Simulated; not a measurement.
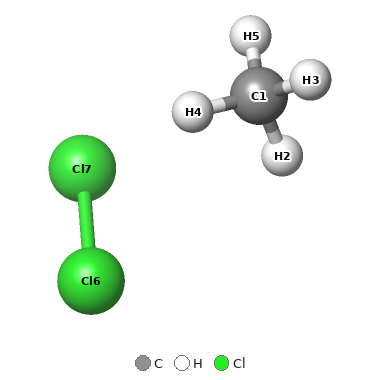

The system is the pair CH₄···Cl₂; the picture shows the reference structure. The turn is about an axis along (0.11, −0.99, −0.11) in the frame of the relaxed pair, normal to the line between the partners. First axis: distance C1···Cl7. Second axis: turn of Cl6, Cl7 about its own atom Cl7. The scan uses an 11 × 10 grid. At 2 points there is no value (left out of the scan, as a rule where atoms come close). Points are written as (first, second). All energies are given in kcal/mol relative to the lowest grid point. Energies and slopes of some neighbouring points disagree (a jump in structure or state, or too coarse a mesh). Level of theory: RHF-MP2, frozen core/def2-TZVPD.

Its coordinates:

```yaml
atoms:
  - { symbol: C, position_ang: [0.0406, 0.1134, -1.0321] }
  - { symbol: H, position_ang: [0.4669, -0.7871, -0.5945] }
  - { symbol: H, position_ang: [0.4486, 0.2617, -2.0301] }
  - { symbol: H, position_ang: [0.2875, 0.9693, -0.4070] }
  - { symbol: H, position_ang: [-1.0408, 0.0095, -1.0933] }
  - { symbol: Cl, position_ang: [0.8807, -0.1844, 2.6951] }
  - { symbol: Cl, position_ang: [-1.0834, -0.3825, 2.4621] }
```

Range: distance C1···Cl7 from 3.111 to 4.511 Å; turn of Cl6, Cl7 about its own atom Cl7 from −180 to 144°.

Question: What will the energy surface look like?

Answer: The lowest grid point is at (3.371 Å, 108°). Some other grid points that lie below all their computed neighbours, which need not make them true minima: (3.642 Å, 0°) (0.42 kcal/mol higher); (4.136 Å, −144°) (0.6 kcal/mol higher). The highest grid point, (3.258 Å, −72°), lies 488 kcal/mol above the lowest.

| second ↓, first → | 3.111 | 3.167 | 3.258 | 3.371 | 3.499 | 3.642 | 3.796 | 3.961 | 4.136 | 4.319 | 4.511 |
| --- | --- | --- | --- | --- | --- | --- | --- | --- | --- | --- | --- |
| 144 | 1 | 1 | 1 | 1 | 1 | 1 | 1 | 1 | 1 | 1 | 1 |
| 108 | 0 | 0 | 0 | 0 | 0 | 0 | 0 | 1 | 1 | 1 | 1 |
| 72 | 1 | 1 | 1 | 0 | 0 | 0 | 1 | 1 | 1 | 1 | 1 |
| 36 | 2 | 2 | 1 | 1 | 1 | 1 | 1 | 1 | 1 | 1 | 1 |
| 0 | 2 | 2 | 1 | 1 | 1 | 0 | 0 | 1 | 1 | 1 | 1 |
| −36 | 101 | 88 | 70 | 52 | 36 | 24 | 15 | 9 | 5 | 3 | 2 |
| −72 | – | – | 488 | 356 | 249 | 165 | 104 | 61 | 34 | 17 | 8 |
| −108 | 225 | 199 | 162 | 123 | 89 | 60 | 38 | 22 | 13 | 7 | 3 |
| −144 | 10 | 8 | 6 | 4 | 3 | 2 | 1 | 1 | 1 | 1 | 1 |
| −180 | 2 | 2 | 1 | 1 | 1 | 1 | 1 | 1 | 1 | 1 | 1 |

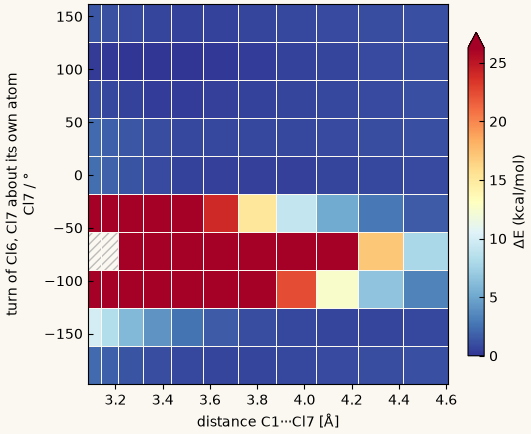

Drawn: one coloured cell a grid point, one colour for all values above the top of the scale, hatched blanks where no value was computed.

Time for the 108 points that were run: 20 min on 1 thread of Arm Neoverse V2, on a shared host.
